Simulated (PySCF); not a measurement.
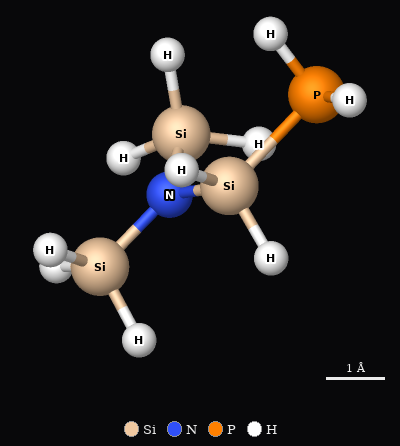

The structure as given in the input (ball-and-stick view, seen at a tilt). Bond lengths as drawn: H–P 1.38 Å, H–Si 1.46 to 1.47 Å, N–Si 1.74 to 1.75 Å and P–Si 2.23 Å.

# Run report: Si3PNH10, NMR shielding calculation

Si3PNH10, SMILES [SiH3]N([SiH3])[SiH2]P, computed with GIAO PBE0/pcSseg-1 NMR shielding, non-relativistic, gas phase (PySCF 2.14.0).

The geometry comes from this level: GFN2-xTB. It belongs to a series of runs on one base structure; here: PBE0/pcSseg-1; guess sap. Figures and captions count atoms from 1; the log counts them from 0 in places.

Log
```
final grid: 112416 points
cycle   1  E = -1258.2890685312  dE =  9.810e+00  |g| = 4.176e+00  |ddm| = 2.476e+01
cycle   2  E = -1208.4258553515  dE =  4.986e+01  |g| = 1.585e+01  |ddm| = 2.923e+01
cycle   3  E = -1236.0209489681  dE = -2.760e+01  |g| = 1.042e+01  |ddm| = 1.255e+01
cycle   4  E = -1248.4346674906  dE = -1.241e+01  |g| = 8.357e+00  |ddm| = 4.071e+00
cycle   5  E = -1254.5004911387  dE = -6.066e+00  |g| = 7.105e+00  |ddm| = 3.267e+00
cycle   6  E = -1257.8624858961  dE = -3.362e+00  |g| = 6.240e+00  |ddm| = 2.961e+00
cycle   7  E = -1263.3510300856  dE = -5.489e+00  |g| = 4.898e+00  |ddm| = 4.112e+00
cycle   8  E = -1266.0081010177  dE = -2.657e+00  |g| = 3.600e+00  |ddm| = 2.438e+00
cycle   9  E = -1269.2668012076  dE = -3.259e+00  |g| = 1.677e+00  |ddm| = 3.993e+00
cycle  10  E = -1268.9663678420  dE =  3.004e-01  |g| = 1.940e+00  |ddm| = 4.617e+00
cycle  11  E = -1269.9838425108  dE = -1.017e+00  |g| = 3.836e-01  |ddm| = 3.504e+00
cycle  12  E = -1270.0117969896  dE = -2.795e-02  |g| = 1.158e-01  |ddm| = 3.373e-01
cycle  13  E = -1270.0161355355  dE = -4.339e-03  |g| = 2.418e-02  |ddm| = 1.986e-01
cycle  14  E = -1270.0163076497  dE = -1.721e-04  |g| = 4.813e-03  |ddm| = 3.752e-02
cycle  15  E = -1270.0163134686  dE = -5.819e-06  |g| = 1.263e-03  |ddm| = 7.425e-03
cycle  16  E = -1270.0163138805  dE = -4.119e-07  |g| = 2.343e-04  |ddm| = 1.851e-03
cycle  17  E = -1270.0163138899  dE = -9.424e-09  |g| = 2.943e-05  |ddm| = 3.129e-04
cycle  18  E = -1270.0163138902  dE = -2.719e-10  |g| = 1.247e-05  |ddm| = 7.281e-05
converged SCF energy = -1270.0163138902

GIAO shielding tensors (ppm)
atom      isotropic    diamagn.    paramagn.     s11        s22        s33       span
  0 Si     390.601     880.069    -489.468    340.811    356.207    474.785    133.974
  1 N      279.757     332.307     -52.550    262.428    286.001    290.841     28.413
  2 Si     393.923     880.263    -486.340    348.616    371.533    461.621    113.005
  3 Si     377.739     881.508    -503.769    324.908    358.816    449.494    124.586
  4 P      619.869     968.358    -348.489    553.280    613.492    692.837    139.556
  5 H       26.904      29.676      -2.772     23.218     25.827     31.668      8.450
  6 H       26.926      29.447      -2.521     23.289     25.020     32.468      9.179
  7 H       26.917      29.313      -2.396     23.239     25.017     32.493      9.254
  8 H       27.036      30.095      -3.058     23.388     26.023     31.698      8.310
  9 H       26.443      29.626      -3.183     22.502     25.484     31.342      8.840
 10 H       27.022      30.415      -3.393     23.248     25.648     32.170      8.923
 11 H       26.116      30.568      -4.452     21.793     25.436     31.120      9.327
 12 H       26.542      30.345      -3.803     22.526     25.516     31.583      9.057
 13 H       30.657      29.811       0.846     25.426     26.632     39.913     14.487
 14 H       30.206      31.157      -0.951     24.956     27.683     37.979     13.023
```

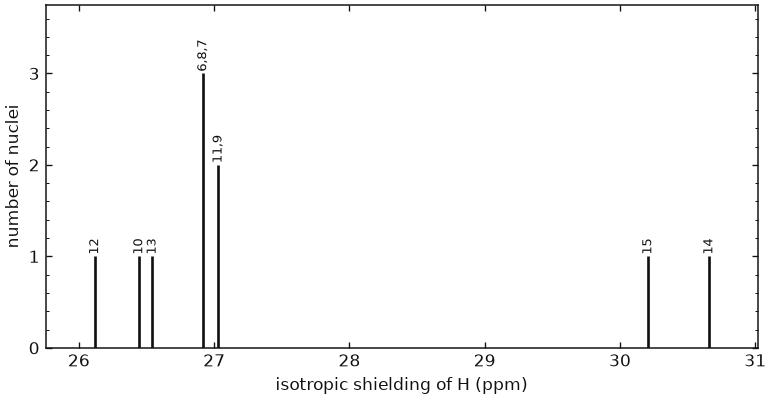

Isotropic shieldings of the hydrogen nuclei in this fixed geometry, labelled by atom number; shielding grows to the right, so chemical shift grows to the left. The least shielded is H12 (26.1 ppm), the most shielded H14 (30.7 ppm).

The run was set up as follows.

The input
```
{"job": {"kind": "nmr", "xc": "PBE0", "basis": "pcSseg-1", "pop": true, "scf": {"guess": "sap"}}, "charge": 0, "multiplicity": 1}
Si    -1.880675    -1.173333    -0.244313
N     -0.550581    -0.061307    -0.041709
Si    -0.736770     1.601373     0.475476
Si     1.018555    -0.708122    -0.405335
P      2.547232     0.899699    -0.169424
H     -3.106282    -0.456841     0.084354
H     -1.672786    -2.310508     0.654001
H     -1.882183    -1.638312    -1.631940
H     -2.167897     1.818744     0.662144
H     -0.199614     2.488664    -0.556268
H     -0.021601     1.772902     1.744427
H      1.262107    -1.866710     0.466587
H      1.064028    -1.155977    -1.803686
H      3.611608     0.065072    -0.449419
H      2.710444     0.732647     1.193196
```

The first line tells a small driver script what to run in PySCF; the rest is the geometry in Å.

Command:
```bash
OMP_NUM_THREADS=1 python <driver script> task.json out
```

Key numbers

| quantity | value |
| --- | --- |
| outcome | converged |
| total energy | −1270.016314 hartree |
| HOMO | −7.46 eV |
| LUMO | −0.38 eV |
| dipole moment | 0.73 D |
| isotropic shielding, Si | 377.7 to 393.9 ppm |
| isotropic shielding, N | 279.8 ppm |
| isotropic shielding, P | 619.9 ppm |
| isotropic shielding, H | 26.1 to 30.7 ppm |
| hardware | 1 CPU thread, shared host |
| wall time | 48 s |
| peak memory | 0.72 GiB |

Settings noted for this run: PBE0/pcSseg-1; guess sap.

Hardware used: one thread of Arm Neoverse N1. The machine was shared with other jobs.
